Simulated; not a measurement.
Single-point calculation of GdPd₃B (part 1 of 2)

System: GdPd₃B (20 atoms in the cell).
Method: DFT PBEsol, scalar-relativistic, plane waves, PAW, spin-polarised.

The structure was built on a prototype by a generator; it need not be a known phase. It belongs to a series of runs on one base structure; here: the perfect crystal in a cell of 20 atoms. Figures and captions count atoms from 1; the log counts them from 0 in places.

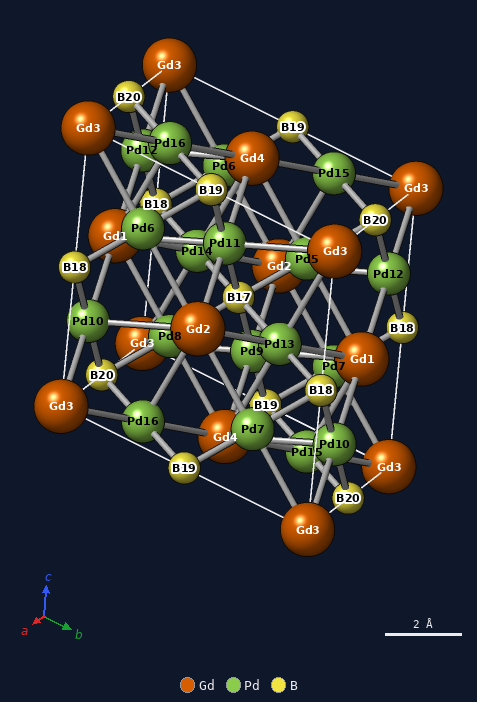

Figure 1. The input geometry (ball-and-stick view of the cell of the calculation, seen slightly off an axis; atoms are numbered from 1 in the order of the input). An atom can appear more than once, as a periodic image.

## Input
```yaml
crystal:
  lattice:
    - [-4.2762206012, 4.2762206012, 4.2762206012]
    - [4.2762206012, -4.2762206012, 4.2762206012]
    - [4.2762206012, 4.2762206012, -4.2762206012]
  atoms:
    - { symbol: Gd, position: [0.5, 0.0, 0.5], spin: 7.61 }
    - { symbol: Gd, position: [0.0, 0.5, 0.5], spin: 7.61 }
    - { symbol: Gd, position: [0.0, 0.0, 0.0], spin: 7.61 }
    - { symbol: Gd, position: [0.5, 0.5, 0.0], spin: 7.61 }
    - { symbol: Pd, position: [0.5, 0.75, 0.75] }
    - { symbol: Pd, position: [0.0, 0.25, 0.75] }
    - { symbol: Pd, position: [0.0, 0.75, 0.25] }
    - { symbol: Pd, position: [0.5, 0.25, 0.25] }
    - { symbol: Pd, position: [0.25, 0.5, 0.25] }
    - { symbol: Pd, position: [0.75, 0.0, 0.25] }
    - { symbol: Pd, position: [0.75, 0.5, 0.75] }
    - { symbol: Pd, position: [0.25, 0.0, 0.75] }
    - { symbol: Pd, position: [0.75, 0.75, 0.5] }
    - { symbol: Pd, position: [0.25, 0.25, 0.5] }
    - { symbol: Pd, position: [0.25, 0.75, 0.0] }
    - { symbol: Pd, position: [0.75, 0.25, 0.0] }
    - { symbol: B, position: [0.5, 0.5, 0.5] }
    - { symbol: B, position: [0.0, 0.0, 0.5] }
    - { symbol: B, position: [0.0, 0.5, 0.0] }
    - { symbol: B, position: [0.5, 0.0, 0.0] }
basis:
  ecutwfc: 420
  xc_grid: 2
kpoints:
  mp_grid: { grid: [4, 4, 4], shift: [0.5, 0.5, 0.5] }
hamiltonian:
  xc: pbesol
scf:
  occupations: { method: gaussian, width: 0.05 }
  lower_state_search: "off"
output:
  forces: true
  stress: true
  eigenvalues: true
  populations: true
  hubbard: { sites: [{ species: Gd, l: f }] }
  write_density: true
  write_potential: true
  elf: true
  volumetric_format: npy
magnetization:
  spin_polarized: true
```

Launched with:
```bash
dft run input.yaml --threads 8 --pin off --max-ram 14336MiB --backend cpu --events-out ev --progress --plain --runs-dir out
```

## Log
```
Gd: projections on atomic orbitals take those of the free atom [Kr 4d10] 4f7 5s2 5p6 5d1 6s2, of charge +0.00 (hamiltonian.pseudopotentials.projection_atoms); the dataset's partial waves leave at most 2.5e-4 of an orbital's norm unspanned inside its sphere
Engine: dft, aarch64-unknown-linux-gnu
Pseudopotentials: kind: paw
Pseudopotential: Gd, paw, valence charge 18, recommended cutoff 420 eV (normal), Gd.paw
Pseudopotential: Pd, paw, valence charge 18, recommended cutoff 420 eV (normal), Pd.paw
Pseudopotential: B, paw, valence charge 3, recommended cutoff 420 eV (normal), B.paw
Functional definition: PBEsol
  exchange = pbesol_x
  correlation = pbesol_c
Crystal: 20 atoms, lattice volume = 312.781 Å³
Basis set: ecut = 420 eV, 6099 PW (Γ), exchange–correlation on 100×100×100 points (8 copies of the dense FFT grid, shifted against one another)
Bands: 199, of which v1, the nominal top of the filled ones, is band 150 counted from 1 (149 counted from 0)
Symmetry: 192 space group operations
Space group: Pm-3m (ITA 221), of the structure as read, at distance tolerance 6.8e-5 Å
Magnetic group: BNS 221.92 (UNI 1594), of the structure as read, at distance tolerance 6.8e-5 Å
k-points: 6 of 64
Non-local potential: Gd, projectors of the file, l = 0: 3, l = 1: 2, l = 2: 2, l = 3: 3
Non-local potential: Pd, projectors of the file, l = 0: 2, l = 1: 2, l = 2: 2, l = 3: 1
Non-local potential: B, projectors of the file, l = 0: 2, l = 1: 2, l = 2: 1
PAW form: soft (Blöchl's): semilocal exchange-correlation on the pseudo side does not see the compensation charge
PAW frozen core: Gd, regenerated for the run's functional, and the local potential with it (the file was generated under x = pbe(κ = 0.804, μ = 0.2195149727645171), c = pbe(β = 0.06672455060314922))
PAW frozen core: Pd, regenerated for the run's functional, and the local potential with it (the file was generated under x = pbe(κ = 0.804, μ = 0.2195149727645171), c = pbe(β = 0.06672455060314922))
PAW frozen core: B, regenerated for the run's functional, and the local potential with it (the file was generated under x = pbe(κ = 0.804, μ = 0.2195149727645171), c = pbe(β = 0.06672455060314922))
PAW one-centre angular grid: Gd, 590 points (default); XC on 64 Gauss nodes
PAW one-centre angular grid: Pd, 590 points (default); XC on 64 Gauss nodes
PAW one-centre angular grid: B, 110 points (default); XC on 64 Gauss nodes
Initial density: superposition of atomic densities (chi_scale 0.1, normalization cell, long waves kept (reshape's long-wave potential 0.00 eV rms))
Starting moments: Σ|m| = 30.44 μB on 4 of 20 sites
Initial wavefunctions: pseudopotential atomic-orbital guess
Functional: x = pbesol(κ = 0.804, μ = 0.12345679012345678), c = pbesol(β = 0.046)
SCF iter   1: F=—  HF=-120595.509832 eV  |F-HF|=—  |Δ(HF+E_count)|=         —  Δρ=6.01e-1 (↑2.90e-1 ↓6.01e-1)  dr2=3.46e3  dr2_m=1.20e2  M=4.998 μB ∫|m|=5.678 μB  β_m=0.02  ethr=3.10e-3  ⟨swp⟩=5.8  Hψ=7791  notcnv=0  defer=9
Mixer restart at iter 1: flushing history
preconditioner: auto → Resta (q_TF=auto, 2.709 Å⁻¹)  ε∞=11.2  [insulator: Δε(μ)=0.055 eV  Ē_g=9.196 eV  σ=0.050 eV  W_gap=0.53  n_scr=86 (ndim 8)  ℏωp=29.4 eV  f_vac=0.000  D(μ)=23.63/eV (n_scr^D=248)  ε∞_Penn≈11.2]
spin=Collinear: Resta preconditioning applied to the charge; magnetization (m = ρ↑ − ρ↓) channel mixes plain (no charge-response kernel on spin).
SCF iter   2: F=—  HF=-120517.842322 eV  |F-HF|=—  |Δ(HF+E_count)|=    7.77e1  Δρ=5.56e-1 (↑2.65e-1 ↓5.56e-1)  dr2=2.91e3  dr2_m=1.04e2  M=5.475 μB ∫|m|=5.909 μB  β_m=0.03  ethr=3.10e-3  ⟨swp⟩=2.2  Hψ=4149  notcnv=0  defer=365
Mixer restart at iter 2: flushing history
preconditioner: auto → Kerker (q_TF=auto, 2.709 Å⁻¹)  [metal: Δε(μ)=0.013 eV  Ē_g=8.511 eV  σ=0.050 eV  W_gap=0.14  n_scr=86 (ndim 8)  ℏωp=29.4 eV  f_vac=0.000  D(μ)=26.73/eV (n_scr^D=320)]
spin=Collinear: Kerker preconditioning applied to the charge; magnetization (m = ρ↑ − ρ↓) channel mixes plain (no charge-response kernel on spin).
SCF iter   3: F=—  HF=-120465.826496 eV  |F-HF|=—  |Δ(HF+E_count)|=    5.20e1  Δρ=2.95e-1 (↑2.23e-1 ↓2.95e-1)  dr2=1.26e3  dr2_m=1.72e1  M=13.072 μB ∫|m|=15.244 μB  β_m=0.05  ethr=3.10e-3  ⟨swp⟩=2.5  Hψ=3609  notcnv=0  defer=359
Mixer restart at iter 3: flushing history
SCF iter   4: F=—  HF=-120444.162550 eV  |F-HF|=—  |Δ(HF+E_count)|=    2.17e1  Δρ=2.17e-1 (↑1.56e-1 ↓2.17e-1)  dr2=1.91e2  dr2_m=6.80e1  M=30.990 μB ∫|m|=31.748 μB  β_m=0.13  ethr=3.10e-3  ⟨swp⟩=3.2  Hψ=3850  notcnv=0  defer=358
Mixer restart at iter 4: flushing history
SCF iter   5: F=—  HF=-120437.285335 eV  |F-HF|=—  |Δ(HF+E_count)|=    6.88e0  Δρ=1.92e-1 (↑1.40e-1 ↓1.92e-1)  dr2=1.60e2  dr2_m=5.24e1  M=30.048 μB ∫|m|=30.839 μB  β_m=0.22  ethr=3.10e-3  ⟨swp⟩=2.6  Hψ=3044  notcnv=0  defer=309
Mixer restart at iter 5: flushing history
SCF iter   6: F=—  HF=-120427.686204 eV  |F-HF|=—  |Δ(HF+E_count)|=    9.60e0  Δρ=1.56e-1 (↑1.15e-1 ↓1.56e-1)  dr2=1.19e2  dr2_m=3.28e1  M=29.598 μB ∫|m|=30.120 μB  β_m=0.39  ethr=3.10e-3  ⟨swp⟩=2.5  Hψ=3303  notcnv=0  defer=307
Mixer restart at iter 6: flushing history
SCF iter   7: F=—  HF=-120415.446776 eV  |F-HF|=—  |Δ(HF+E_count)|=    1.22e1  Δρ=1.04e-1 (↑7.88e-2 ↓1.04e-1)  dr2=7.07e1  dr2_m=1.27e1  M=29.034 μB ∫|m|=29.275 μB  β_m=0.84  ethr=3.10e-3  ⟨swp⟩=2.2  Hψ=4271  notcnv=0  defer=311
Mixer restart at iter 7: flushing history
SCF iter   8: F=—  HF=-120403.844099 eV  |F-HF|=—  |Δ(HF+E_count)|=    1.16e1  Δρ=4.34e-2 (↑3.17e-2 ↓4.34e-2)  dr2=1.70e1  dr2_m=1.08e0  M=28.542 μB ∫|m|=28.667 μB  β_m=0.30  ethr=3.10e-3  ⟨swp⟩=2.9  Hψ=3744  notcnv=0  defer=312
Mixer restart at iter 8: flushing history
spin-set hold released at iteration 8 (site moments contracting): the magnetisation degrees of freedom join the quasi-Newton model from the next iteration; the mixer history was flushed
SCF iter   9: F=—  HF=-120408.090608 eV  |F-HF|=—  |Δ(HF+E_count)|=    4.25e0  Δρ=3.38e-2 (↑1.90e-2 ↓3.38e-2)  dr2=3.88e0  dr2_m=1.06e0  M=28.696 μB ∫|m|=28.808 μB  β_m=0.65  ethr=3.10e-3  ⟨swp⟩=2.2  Hψ=3996  notcnv=0  defer=321
SCF iter  10: F=—  HF=-120415.382118 eV  |F-HF|=—  |Δ(HF+E_count)|=    7.29e0  Δρ=3.15e-2 (↑1.64e-2 ↓3.15e-2)  dr2=7.75e0  dr2_m=5.08e-1  M=27.471 μB ∫|m|=27.541 μB  β_m=0.57  ethr=1.29e-3  ⟨swp⟩=2.5  Hψ=4097  notcnv=0  defer=321
SCF iter  11: F=—  HF=-120415.120744 eV  |F-HF|=—  |Δ(HF+E_count)|=   2.61e-1  Δρ=1.59e-2 (↑7.72e-3 ↓1.59e-2)  dr2=1.74e0  dr2_m=5.86e-2  M=28.847 μB ∫|m|=28.937 μB  β_m=0.45  ethr=1.29e-3  ⟨swp⟩=3.5  Hψ=5087  notcnv=0  defer=318
SCF iter  12: F=—  HF=-120414.651814 eV  |F-HF|=—  |Δ(HF+E_count)|=   4.69e-1  Δρ=1.07e-2 (↑3.29e-3 ↓1.07e-2)  dr2=6.32e-1  dr2_m=4.55e-2  M=28.817 μB ∫|m|=28.895 μB  β_m=0.72  ethr=5.80e-4  ⟨swp⟩=2.7  Hψ=3412  notcnv=0  defer=314
SCF iter  13: F=—  HF=-120414.478646 eV  |F-HF|=—  |Δ(HF+E_count)|=   1.73e-1  Δρ=4.88e-3 (↑1.18e-3 ↓4.88e-3)  dr2=4.41e-2  dr2_m=2.24e-2  M=28.545 μB ∫|m|=28.599 μB  β_m=0.66  ethr=2.11e-4  ⟨swp⟩=3.1  Hψ=3824  notcnv=0  defer=315
SCF iter  14: F=—  HF=-120414.487910 eV  |F-HF|=—  |Δ(HF+E_count)|=   9.26e-3  Δρ=2.09e-3 (↑5.03e-4 ↓2.09e-3)  dr2=9.25e-3  dr2_m=3.90e-3  M=28.581 μB ∫|m|=28.634 μB  β_m=0.83  ethr=1.47e-5  ⟨swp⟩=2.0  Hψ=3612  notcnv=0  defer=317
SCF iter  15: F=—  HF=-120414.491047 eV  |F-HF|=—  |Δ(HF+E_count)|=   3.14e-3  Δρ=9.45e-4 (↑1.77e-4 ↓9.45e-4)  dr2=3.27e-3  dr2_m=6.01e-4  M=28.562 μB ∫|m|=28.613 μB  β_m=0.88  ethr=3.08e-6  ⟨swp⟩=2.0  Hψ=3293  notcnv=0  defer=317
SCF iter  16: F=—  HF=-120414.490680 eV  |F-HF|=—  |Δ(HF+E_count)|=   3.67e-4  Δρ=6.06e-5 (↑3.48e-5 ↓6.06e-5)  dr2=3.35e-5  dr2_m=1.05e-6  M=28.577 μB ∫|m|=28.629 μB  β_m=0.94  ethr=1.09e-6  ⟨swp⟩=2.0  Hψ=2656  notcnv=0  defer=317
SCF iter  17: F=—  HF=-120414.490453 eV  |F-HF|=—  |Δ(HF+E_count)|=   2.27e-4  Δρ=2.07e-5 (↑9.15e-6 ↓2.07e-5)  dr2=1.64e-6  dr2_m=4.48e-7  M=28.578 μB ∫|m|=28.629 μB  β_m=0.97  ethr=1.12e-8  ⟨swp⟩=2.0  Hψ=3706  notcnv=0  defer=317
SCF iter  18: F=—  HF=-120414.490453 eV  |F-HF|=—  |Δ(HF+E_count)|=   3.85e-8  Δρ=1.54e-5 (↑2.67e-6 ↓1.54e-5)  dr2=1.00e-6  dr2_m=1.53e-7  M=28.578 μB ∫|m|=28.629 μB  β_m=0.98  ethr=5.47e-10  ⟨swp⟩=1.7  Hψ=2955  notcnv=0  defer=317
SCF iter  19: F=-120414.490452 eV  HF=-120414.490453 eV  |F-HF|=9.18e-8  |Δ(HF+E_count)|=   1.16e-7  Δρ=4.74e-6 (↑1.16e-6 ↓4.74e-6)  dr2=8.12e-8  dr2_m=1.82e-8  M=28.579 μB ∫|m|=28.630 μB  ethr=3.33e-11  ⟨swp⟩=13.5  Hψ=17912  notcnv=0
SCF 1 converged in 19 iterations: F = -120414.490452 eV  dr2 = 8.12e-8
  greatest PAW one-centre occupation: 0.999 electrons in one spin orbital (limit 2), on the Gd atom at site 3 (counted from 0), in its partial waves of l = 0
```

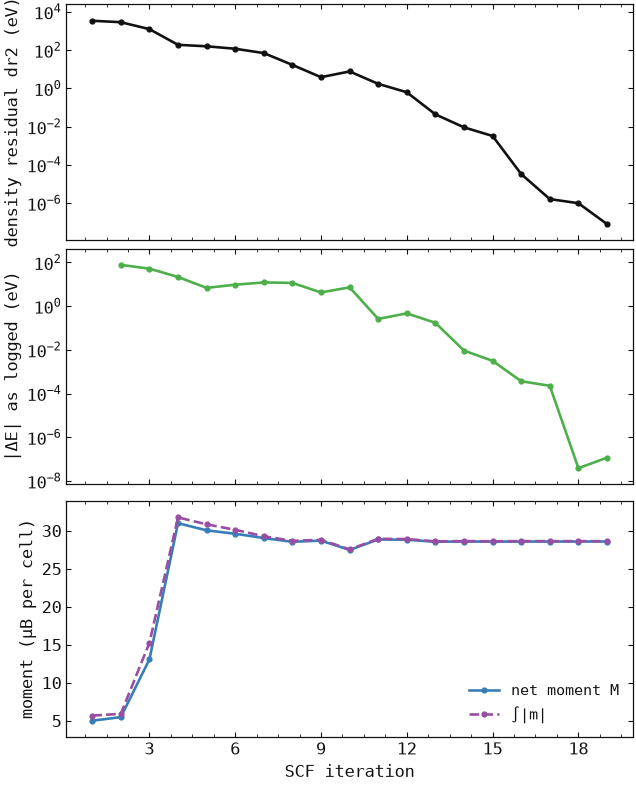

Figure 2. Convergence of the self-consistent field: density residual dr2, size of the energy change and magnetic moment against the SCF iteration. The residual comes down, with one marked jump up, by a factor of about 2, at step 10. The net moment goes from 5.0 to 28.6 μB per cell.

```
SCF converged after 19 iterations
Magnetization: 28.5788 μB (164.2894 up, 135.7106 down)
Absolute magnetization: 28.6425 μB (∫|ρ↑−ρ↓|, with the PAW one-centre terms)
Spin contamination: 0.1282 ħ² per cell (⟨S²⟩ above its minimum at these occupations)
Per-site moments (μB) at R_I (Å): [(6.9310723082667245, 1.2472946412952308), (6.931072308266724, 1.2472946412952308), (6.931072308266726, 1.2472946412952308), (6.931072308266727, 1.247294641295231), (0.014340814197270799, 0.8819704989975001), (0.01434081419727096, 0.8819704989975001), (0.014340814197270796, 0.8819704989975001), (0.014340814197270705, 0.8819704989975001), (0.014340814197270171, 0.8819704989975001), (0.014340814197270358, 0.8819704989975001), (0.014340814197270292, 0.8819704989975001), (0.01434081419727043, 0.8819704989975001), (0.014340814197270483, 0.8819704989975001), (0.014340814197270256, 0.8819704989975001), (0.014340814197270547, 0.8819704989975001), (0.014340814197270738, 0.8819704989975001), (0.011946575801145951, 0.8819704989975001), (0.011946575801145616, 0.8819704989975001), (0.011946575801145793, 0.8819704989975001), (0.011946575801145796, 0.8819704989975001)]
Free energy (F): -120414.490452 eV
Harris-Foulkes:  -120414.490453 eV  (|F-HF|=9.18e-8)
Internal energy: -120414.466385 eV  (E = F + TS)
E sigma→0 (E₀):  -120414.478419 eV
Entropy (-TS):   -0.024067 eV (-1.203 meV/atom)
Fermi energy:    18.003816 eV
--- Per-component energies (eV) ---
  E_band       = -1873.162640
  E_kinetic    = 7973.893123
  E_local      = -30954.698761  (includes V_loc(G=0)·N_el)
  E_nonlocal   = 3844.743417
  E_hartree    = 12684.787010
  E_xc         = -3074.086668
  E_vxc        = -3705.889108  (∫ρ·V_xc dr)
  E_paw        = -69913.065148  (= ΣΔE_a)
  E_vpaw       = -4400.793312  (= ΣTr[D̂ρ^β])
  E_aug_tail   = 0.002218  (compensation charges beyond the density's cutoff)
  E_ewald      = -40982.375393
  E_core_change = 6.333816  (= ΣΔE_core)
  E_smearing   = -0.024067  (= −TS)
  E_closure    = 0.000000  (closes the sum)
  Σ components = -120414.490452   (vs F -120414.490452, Δ=0.00e0)
--- Forces (eV/Å), atoms counted from 1 ---
  atom   1  Gd     0.00000000    -0.00000000    -0.00000000
  atom   2  Gd     0.00000000    -0.00000000     0.00000000
  atom   3  Gd     0.00000000     0.00000000    -0.00000000
  atom   4  Gd     0.00000000    -0.00000000    -0.00000000
  atom   5  Pd    -0.00000000    -0.00000000    -0.00000000
  atom   6  Pd     0.00000000    -0.00000000     0.00000000
  atom   7  Pd     0.00000000    -0.00000000    -0.00000000
  atom   8  Pd     0.00000000    -0.00000000     0.00000000
  atom   9  Pd    -0.00000000     0.00000000     0.00000000
  atom  10  Pd    -0.00000000     0.00000000     0.00000000
  atom  11  Pd     0.00000000     0.00000000     0.00000000
  atom  12  Pd     0.00000000     0.00000000     0.00000000
  atom  13  Pd     0.00000000    -0.00000000     0.00000000
  atom  14  Pd     0.00000000     0.00000000    -0.00000000
  atom  15  Pd     0.00000000     0.00000000     0.00000000
  atom  16  Pd     0.00000000    -0.00000000    -0.00000000
  atom  17  B     -0.00000000     0.00000000     0.00000000
  atom  18  B     -0.00000000     0.00000000    -0.00000000
  atom  19  B     -0.00000000     0.00000000     0.00000000
  atom  20  B     -0.00000000     0.00000000     0.00000000
  max |Σ_I F_I| component: 5.39e-28 eV/Å
--- Stress (GPa, compression-positive) ---
        0.045665      -0.000000       0.000000
        0.000000       0.045665       0.000000
       -0.000000       0.000000       0.045665
  P = ⅓ Tr σ = 0.0457 GPa (0.457 kbar)
--- Band table (eV; the first three rows and the last of 12) ---
  k-point 0 ↑: bands = ["-67.1189", "-67.1132", "-67.1132", "-67.1132", "-67.1095", "-67.1095", "-67.1095", "-67.1080", "-67.1080", "-67.1080", "-67.1059", "-67.1059", "-33.1102", "-33.1102", "-33.1102", "-33.0792", "-33.0587", "-33.0587", "-33.0487", "-33.0487", "-33.0487", "-33.0186", "-33.0186", "-33.0186", "-32.8136", "-32.8136", "-32.8136", "-32.7905", "-32.7905", "-32.7905", "-32.7900", "-32.7900", "-32.7900", "-32.7816", "-32.7773", "-32.7773", "-32.7665", "-32.7665", "-32.7629", "-32.7602",
      "-32.7602", "-32.7602", "-32.7598", "-32.7598", "-32.7598", "-32.7391", "-32.7391", "-32.7391", "-27.2556", "-27.2512", "-27.2512", "-27.2512", "-4.7585", "-4.7585", "-4.7585", "-4.7509", "-4.7509", "-4.7509", "-4.7073", "-4.7031", "-4.7031", "-4.7031", "-4.6964", "-4.6964", "7.8238", "9.1800", "9.1800", "9.1800", "11.7871", "11.7871", "11.7871", "11.9079", "11.9079", "11.9079", "12.2306", "12.5017", "12.5017", "12.5017", "12.6855", "12.7861",
      "12.7861", "12.9791", "12.9791", "13.1840", "13.1840", "13.1840", "13.2037", "13.2037", "13.2037", "13.2089", "13.2089", "13.2089", "13.2281", "13.2281", "13.2281", "13.2592", "13.2592", "13.2592", "13.2657", "13.2657", "13.2700", "13.2700", "13.2700", "13.2885", "13.2948", "13.3532", "13.3542", "13.3542", "13.4333", "13.4333", "13.4333", "13.5751", "13.5751", "13.5751", "13.7501", "13.7501", "13.7501", "14.0318", "14.0318", "14.0318",
      "14.1237", "14.1237", "14.1237", "14.1998", "14.1998", "14.3199", "14.3199", "14.3199", "14.4163", "14.4163", "14.4163", "14.4638", "14.4638", "14.4638", "14.4714", "14.5761", "14.5761", "14.5761", "14.7866", "14.7866", "14.7875", "14.7875", "14.7875", "14.9486", "14.9486", "14.9486", "15.2617", "15.2617", "15.2617", "15.3688", "15.3688", "15.7315", "15.7315", "15.7315", "15.7655", "15.7655", "15.7655", "15.8284", "16.1274", "16.1848",
      "17.4340", "17.4340", "17.5510", "17.5510", "17.5510", "18.4961", "18.4961", "18.4961", "18.8472", "18.8472", "18.8472", "19.7199", "19.7199", "19.7199", "19.7284", "19.7284", "19.7284", "20.0619", "20.0619", "21.2356", "21.4641", "21.4641", "21.4641", "21.5494", "21.5494", "21.6585", "21.6585", "21.6585", "22.5355", "22.5355", "22.5355", "23.7017", "24.6546", "24.6546", "24.6546", "24.7560", "24.7560", "24.8247", "24.8247"]
```

Time and hardware: the PBEsol single point behind this (20 atoms in its input) needed 21 s on 8 threads of Arm Neoverse V1, with a peak memory of 2.2 GiB. The host was shared, so the time is rough. The program was a development build.
